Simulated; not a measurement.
**Nb2N: single-point calculation**

The run: single-point calculation of Nb2N (slab, 6 atoms in the cell). Method and program: DFT, PBE, dispersion d3bj, plane waves, PAW, PAW set soft_1.

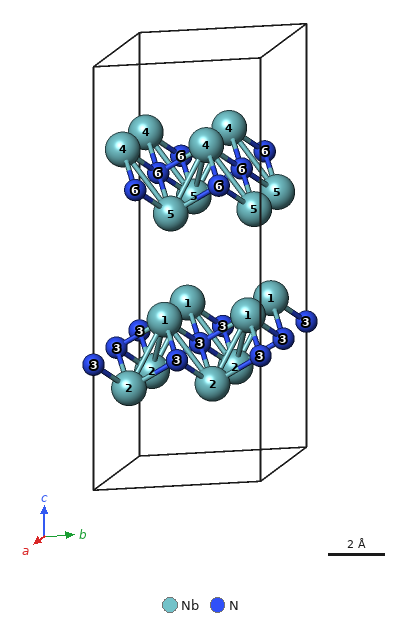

Figure 1. The input geometry (ball-and-stick view of the 2 × 2 repeat of the cell, with the vacuum cut short, seen slightly off an axis; atoms are numbered from 1 in the order of the input).

**What the run reported**

```csv
quantity,value
outcome,refused by the program
hardware,"1 thread of Arm Neoverse N1, 98 GiB of memory available, shared host"
```

**What went wrong**

The input was spoiled on purpose: an unknown element (`crystal.atoms[0].symbol`). The program refused the input: “YAML parse error: error: line 7 column 17: `nb` is not an element symbol (H … Og, case-exact) --> <input>:7:17 | 5 | - [0.0, 0.0, 22.0289402058] 6 | atoms: 7 | - { symbol: nb, position: [0.3333333333, 0.6666666667, 0.3070719717] } | ^ `nb` is not an element symbol (H … Og, case-exact) 8 | - { symbol: Nb, position: …”

**Input file**
```yaml
crystal:
  lattice:
    - [3.1149508386, 0.0, 0.0]
    - [-1.5574754193, 2.6976265578, 0.0]
    - [0.0, 0.0, 22.0289402058]
  atoms:
    - { symbol: nb, position: [0.3333333333, 0.6666666667, 0.3070719717] }
    - { symbol: Nb, position: [0.6666666667, 0.3333333333, 0.2042767359] }
    - { symbol: "N", position: [0.0, 0.0, 0.2556743538] }
    - { symbol: Nb, position: [0.3333333333, 1.1666666667, 0.5959860113] }
    - { symbol: Nb, position: [0.6666666667, 0.8333333333, 0.4931907755] }
    - { symbol: "N", position: [0.0, 0.5, 0.5445883934] }
basis:
  ecutwfc: 420
kpoints:
  mp_grid: { grid: [12, 12, 1] }
hamiltonian:
  xc: pbe
  pseudopotentials: { kind: paw, paw: { folder: soft_1 } }
  dispersion: d3bj
scf:
  occupations: { method: gaussian, width: 0.1 }
  max_iter: 80
output:
  forces: true
  eigenvalues: true
efield:
  axis: 3
  dipole_correction: true
  ramp_width: 0.04
```

Launch command:
```bash
dft run input.yaml --threads 1 --pin off --max-ram 3072MiB --backend cpu --events-out ev --progress --plain --runs-dir out
```

**Output**
```
Error: YAML parse error: error: line 7 column 17: `nb` is not an element symbol (H … Og, case-exact)
 --> <input>:7:17
  |
5 |     - [0.0, 0.0, 22.0289402058]
6 |   atoms:
7 |     - { symbol: nb, position: [0.3333333333, 0.6666666667, 0.3070719717] }
  |                 ^ `nb` is not an element symbol (H … Og, case-exact)
8 |     - { symbol: Nb, position: [0.6666666667, 0.3333333333, 0.2042767359] }
9 |     - { symbol: "N", position: [0.0, 0.0, 0.2556743538] }
  |
```

Timing: the run behind this (6 atoms in its input) lasted 0.03 s of wall time on one thread of Arm Neoverse N1. The machine was shared, so the time is rough. The program was a development build.
